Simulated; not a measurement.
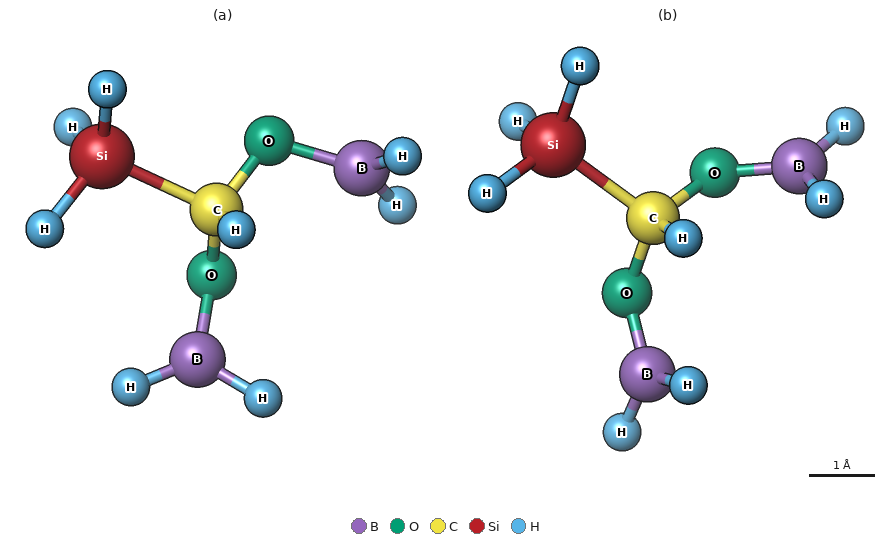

The structure of CH8B2O2Si before (left) and after (right) a relaxation, at one scale.

The picture is a ball-and-stick view, seen face on.

The run was meant to prepare an end point of a later path (hydrogen shift) calculation, from a guessed geometry; whether the relaxed structure still is that end point isn't judged here.

All numbers below come from RKS B3LYP/6-31G* in the program. Set-up: no spin polarisation; force threshold 0.02 eV/Å; at most 50 steps.

**What changed between the two?**

The energy falls by 208.5 kJ/mol in 11 geometry steps. Largest force component: 3.6 eV/Å at the start, 0.019 eV/Å at the end. An H atom moves most after the best rigid fit: 1.33 Å. By element the largest moves are H 1.33 Å, O 0.60 Å, B 0.24 Å, Si 0.21 Å, C 0.19 Å. Some distances before and after: B–O 1.491 → 1.354 Å, B–O 1.461 → 1.354 Å, H–Si 1.414 → 1.486 Å, B–H 1.132 → 1.194 Å. Among the angles between lasting bonds that change: C–O–B 108.7° → 122.3°, B–O–C 110.1° → 122.3°, O–C–H 116.4° → 109.4°. Among other motions, groups turn about B–O by about 90°, B–O by about 90°, C–O by about 40°.

The B3LYP/6-31G* relaxation behind this (14 atoms in its input) needed 23 s of wall time on 2 threads of AMD EPYC 9R45 (Zen 5), with a peak memory of 0.28 GiB. Launch command: `dft run input.yaml --threads 2 --pin off --max-ram 3072MiB --backend cpu --events-out ev --progress --plain --runs-dir out`. The host was shared with other jobs. The program was a development build.
